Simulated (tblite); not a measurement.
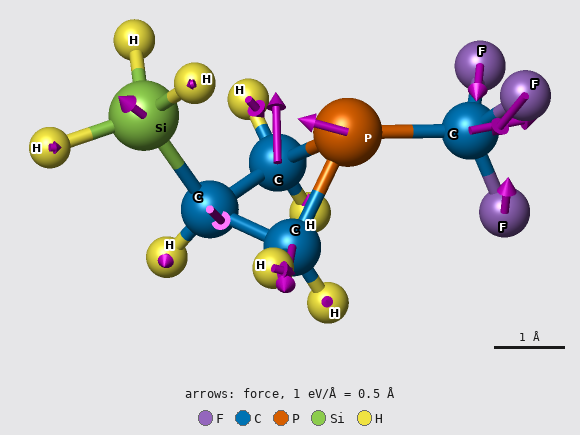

Starting geometry of C4H8F3PSi with the computed forces as purple arrows. Style: ball-and-stick. Shown at a tilt.

Computed with tblite 0.8.0, GFN2-xTB geometry optimisation, gas phase. 

### Is this structure relaxed? If not, where do the atoms go?

It isn't relaxed: the largest force vector, on a C atom, is 2.83 eV/Å. The final displacements have little in common with the starting forces (cosine between the two patterns 0.12). The atom that moves furthest after the best rigid fit is an F atom (2.14 Å). Largest moves by element: F 2.14 Å, H 1.89 Å, C 1.16 Å, Si 0.89 Å, P 0.77 Å. Among the contacts that change: P–Si 2.968 → 4.080 Å, C–P 1.832 → 1.897 Å, C–F 1.405 → 1.343 Å, C–C 1.502 → 1.544 Å. Among the angles between lasting bonds that change: C–P–C 116.9° → 96.3°, C–P–C 108.2° → 97.0°, C–C–C 87.4° → 96.9°. Among other motions, torsion angles change about C–C by about 60°, C–C by about 55°, C–P by about 55°. After 137 geometry steps the energy has fallen by 1.123 eV.
